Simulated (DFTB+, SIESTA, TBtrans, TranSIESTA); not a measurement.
# Transport through 1,2-ethanedithiolate between two C chains

Which level of theory is enough for the transmission of 1,2-ethanedithiolate between two C chains? The current runs along the third cell vector; the first and last atoms are layers of the leads.

Main program and level: SIESTA 5.4.2, TranSIESTA 5.4.2, TBtrans 5.4.2, DFTB+ 25.1 with libNEGF and DFTB+ 25.1; PBE, numerical atomic orbitals (DZP), PseudoDojo norm-conserving files converted to PSML; other levels are named step by step, in the first sound run; inputs show where later runs differ.

## Step 1: The starting structure

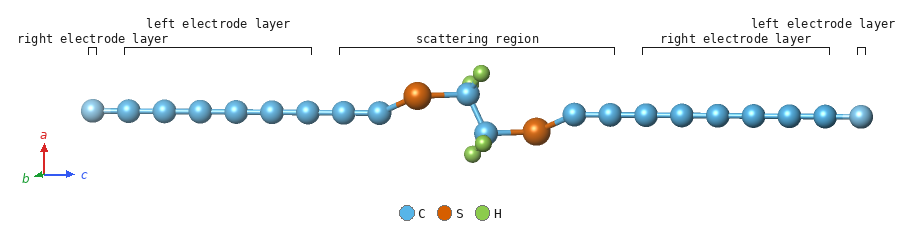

The starting structure, seen from the side, with the c axis across the page (carbon blue, sulfur orange, hydrogen green). Some periodic images of atoms are drawn too.

The cell holds 24 atoms: 18 C, 2 S and 4 H. Its edges and angles: a = 9.386 Å, b = 9.000 Å, c = 26.162 Å, α = 90.0°, β = 90.0°, γ = 90.0°. Regions: left electrode layer, 6 atoms (6 C); scattering region, 12 atoms (6 C, 2 S and 4 H); right electrode layer, 6 atoms (6 C). Vacuum lies along a and b. The structure's axis is c.

Coordinates:

```xyz
24
Lattice="9.3863 0.0000 0.0000 0.0000 9.0000 0.0000 0.0000 0.0000 26.1619" Properties=species:S:1:pos:R:3
C     4.6931    4.5000    0.6400
C     4.6931    4.5000    1.9200
C     4.6931    4.5000    3.2000
C     4.6931    4.5000    4.4800
C     4.6931    4.5000    5.7600
C     4.6931    4.5000    7.0400
C     4.6931    4.5000    8.3200
C     4.6931    4.5000    9.6000
S     5.3339    5.1768   11.0812
H     5.6912    3.4030   12.6520
C     5.3767    4.4475   12.7480
H     3.2500    4.0170   12.8347
H     6.1363    4.9830   13.3272
C     4.0096    4.5525   13.4139
H     3.6951    5.5970   13.5099
S     4.0524    3.8232   15.0807
C     4.6931    4.5000   16.5619
C     4.6931    4.5000   17.8419
C     4.6931    4.5000   19.1219
C     4.6931    4.5000   20.4019
C     4.6931    4.5000   21.6819
C     4.6931    4.5000   22.9619
C     4.6931    4.5000   24.2419
C     4.6931    4.5000   25.5219
```

## Step 2: Bulk run of the lead

The half-infinite leads enter through self-energies, which come from the Hamiltonian of one bulk principal layer. This run also gives the lead's Fermi level, to which the junction is matched.

ELEC.fdf

```
SystemLabel ELEC
NumberOfAtoms 6
NumberOfSpecies 3
%block ChemicalSpeciesLabel
  1 6 C
  2 16 S
  3 1 H
%endblock ChemicalSpeciesLabel
LatticeConstant 1.0 Ang
%block LatticeVectors
  9.386265 0.000000 0.000000
  0.000000 9.000000 0.000000
  0.000000 0.000000 7.680000
%endblock LatticeVectors
AtomicCoordinatesFormat Ang
%block AtomicCoordinatesAndAtomicSpecies
  4.693132 4.500000 0.640000 1
  4.693132 4.500000 1.920000 1
  4.693132 4.500000 3.200000 1
  4.693132 4.500000 4.480000 1
  4.693132 4.500000 5.760000 1
  4.693132 4.500000 7.040000 1
%endblock AtomicCoordinatesAndAtomicSpecies
XC.Functional GGA
XC.Authors PBE
PAO.BasisSize DZP
PAO.EnergyShift 0.01 Ry
PAO.SplitNorm 0.15
Mesh.Cutoff 250 Ry
ElectronicTemperature 300 K
Spin non-polarized
MaxSCFIterations 200
SCF.MustConverge true
SCF.DM.Tolerance 0.0001
SCF.H.Tolerance 0.001 eV
SCF.Mixer.Method Pulay
SCF.Mixer.Weight 0.1
SCF.Mixer.History 10
WriteMullikenPop 1
%block kgrid.MonkhorstPack
  1 0 0 0.0
  0 1 0 0.0
  0 0 40 0.0
%endblock kgrid.MonkhorstPack
Diag.ParallelOverK true
TS.HS.Save true
```

On the command line:

```sh
$ OMP_NUM_THREADS=1 siesta ELEC.fdf > dzp.lead.out
```

What it wrote:

```text
[set-up: chosen lines alone; mixer, timer, moment and ruler lines and repeats of a warning are left out throughout]
                           *  WELCOME TO SIESTA  *
reinit: Reading from file ELEC.fdf
reinit: System Label: ELEC
%block PAO.Basis                 # Define Basis set
# WARNING: This information might be incomplete!
C                     2                    # Species label, number of l-shells
 n=2   0   2                         # n, l, Nzeta
   4.484      3.048
   1.000      1.000
 n=2   1   2 P   1                   # n, l, Nzeta, Polarization, NzetaPol
   5.436      3.692
   1.000      1.000
S                     2                    # Species label, number of l-shells
 n=3   0   2                         # n, l, Nzeta
   4.449      3.085
   1.000      1.000
 n=3   1   2 P   1                   # n, l, Nzeta, Polarization, NzetaPol
   5.501      3.851
   1.000      1.000
H                     1                    # Species label, number of l-shells
 n=1   0   2 P   1                   # n, l, Nzeta, Polarization, NzetaPol
   5.233      3.529
   1.000      1.000
%endblock PAO.Basis
siesta: System type = chain
initatomlists: Number of atoms, orbitals, and projectors:      6    78    48
redata: Spin configuration                          = none
redata: Mesh Cutoff                                 =   250.0000 Ry
redata: Max. number of SCF Iter                     =      200
Total number of electrons:    24.000000
siesta: k-grid: Number of k-points = 21
Attempting to read DM from file... Failed...
InitMesh: MESH = 90 x 90 x 80 = 648000
InitMesh: Mesh cutoff (required, used) =   250.000   254.098 Ry
[...]
iscf     Eharris(eV)        E_KS(eV)     FreeEng(eV)     dDmax    Ef(eV) dHmax(eV)
   scf:    1     -981.217875     -973.692761     -973.696447  1.930717 -6.344980  3.804020
   scf:    2     -973.997887     -973.847380     -973.851065  0.010754 -6.104358  3.233179
   scf:    3     -974.534862     -974.262686     -974.266367  0.067564 -4.777999  0.081834
   scf:    4     -974.115653     -974.200320     -974.204002  0.031415 -5.428140  1.279511
   scf:    5     -974.304595     -974.263113     -974.266793  0.028408 -4.853903  0.020162
   scf:    6     -974.263125     -974.263119     -974.266800  0.000111 -4.850650  0.014081
mix: Pulay -- inversion failed, > SVD [rank/size] 2 / 5
   scf:    7     -974.263131     -974.263126     -974.266807  0.000330 -4.844183  0.000216
   scf:    8     -974.263126     -974.263126     -974.266807  0.000006 -4.844236  0.000152
SCF Convergence by DM+H criterion
max |DM_out - DM_in|         :     0.0000059953
max |H_out - H_in|      (eV) :     0.0001518807
SCF cycle converged after 8 iterations
[...]
siesta: E_KS(eV) =             -974.2631
[...]
Max    0.004502    constrained
[...]
siesta: Final energy (eV):
siesta:  Band Struct. =    -314.820877
siesta:       Kinetic =     656.707582
siesta:       Hartree =    1302.020955
siesta:         Edftu =       0.000000
siesta:       Eso     =       0.000000
siesta:    Ext. field =       0.000000
siesta:         Exch. =    -314.771084
siesta:         Corr. =     -28.551920
siesta:     Bulk bias =       0.000000
siesta:   Exch.-corr. =    -343.323004
siesta:  Ion-electron =   -3202.011379
siesta:       Ion-ion =     612.342720
siesta:       Ekinion =       0.000000
siesta: D3 dispersion =       0.000000
siesta:         Total =    -974.263126
siesta:         Fermi =      -4.844236
[...]
WARNING: BASIS_ENTHALPY and BASIS_HARRIS_ENTHALPY files are deprecated. They will be removed in future releases.
[...]
Mulliken Atomic Populations:
Atom #   charge [q] valence [e]  Species
     1     0.000026    3.999974  C
     2    -0.000052    4.000052  C
     3     0.000026    3.999974  C
     4     0.000026    3.999974  C
     5    -0.000052    4.000052  C
     6     0.000026    3.999974  C
--------------------
 Total    -0.000000
[...]
InitMesh               1       0.036       0.036     0.23
[...]
Job completed
Job completed
```

Run time: 16 s. Hardware: 1 MPI rank of Intel Xeon Platinum 8259CL at 2.50GHz (Skylake/Cascade Lake), shared host; peak memory 0.26 GiB.

This step gave:

```
free energy                                    : -974.2668 eV
Fermi energy                                   : -4.844 eV
orbitals                                       : 78
largest coupling past the next principal layer : 0 eV
```

SIESTA lists orbital radii in bohr. The longest on the lead's atoms, 5.44 bohr, is 2.88 Å, so two such orbitals overlap up to 5.75 Å; the nearest atoms of layers two apart are 8.96 Å apart. The projectors of the pseudopotentials let the Hamiltonian reach a little farther than the overlap.

The open system couples each principal layer to its neighbours alone. The stored Hamiltonian has no element past the next layer.

[end of part 1 of 4]

[Logs are printed without paths, hosts, clocks, repeated set-up lines and the standing remarks that a program may print on its own settings, such as how far it seeks lower states.]

[Hosts, paths, dates, database ids (printed as entryN), source tags and the programs' standing remarks are cut or masked in the printed files.]

[The hand estimate by Mott's formula is printed only where it lies within 25 % of the full integral.]
